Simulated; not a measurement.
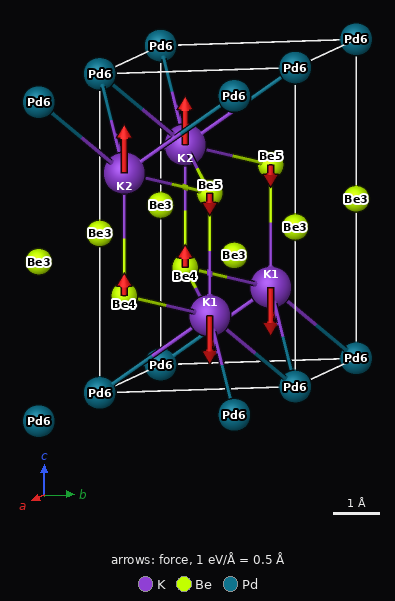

Starting geometry of crystalline K2Be3Pd (a generated structure, set up in P-3m1) (coarse preliminary run) with the computed forces as red arrows. Style: ball-and-stick. Shown: the cell of the calculation, repeated 2 × 1 × 1 with one cell outlined, slightly off an axis.

Method: DFT PBE, scalar-relativistic, plane waves, PAW. Set-up: plane-wave cutoff 420 eV; k-point mesh 6 × 6 × 4; occupations gaussian; smearing width 0.1 eV; no spin polarisation; cell and atoms relaxed; force threshold 0.04 eV/Å; at most 70 steps.

Q: Is this structure relaxed? If not, where do the atoms go?

A: It isn't relaxed: the largest force vector, on K atoms, is 2.25 eV/Å. The final displacements follow the starting forces only in part (cosine between the two patterns 0.65). Over 17 accepted moves (20 points after the start) the energy falls by 1045 meV per atom. Largest force component: 2.3 eV/Å at the start, 0.0011 eV/Å at the end. The pressure goes from 4.22 to 0.02 GPa. At 3 points the geometry stayed and the basis and grid were re-selected for the new cell (energy shift of 56.5 meV per atom at most each time). The largest moves relative to the cell, 1.48 Å, are those of Be4 and Be5. Be4 goes along +c. By element the largest moves are Be 1.48 Å, K 0.40 Å. Pd stays in place. Cell: a = b 4.433 → 3.714 Å (−16.2 %), c 7.144 → 10.826 Å (+51.5 %). Volume +6.4 %. Near-neighbour distances that change, for instance: Be4–Be5 3.274 → 2.149 Å, K1–Be4 2.654 → 3.640 Å, Be3–Be4 2.756 → 2.146 Å, K1–Be5 2.745 → 3.084 Å. New near contacts form: Be3–Be4 (2.76 → 2.15 Å), Be3–Be5 (2.76 → 2.15 Å). Near contacts open: K1–Be4 (2.65 → 3.64 Å), K2–Be5 (2.65 → 3.64 Å). Among the angles between lasting bonds that change: K1–Pd6–K2 90.8° → 109.5°, K1–Pd6–K1 89.2° → 70.5°, Pd6–K1–Pd6 89.2° → 70.5°. The space group stays P-3m1 (No. 164). The run took 4.6 min on 1 thread of Intel(R) Xeon(R) Processor @ 2.50GHz (Skylake/Cascade Lake), with other jobs on the host, peak memory 0.43 GiB.
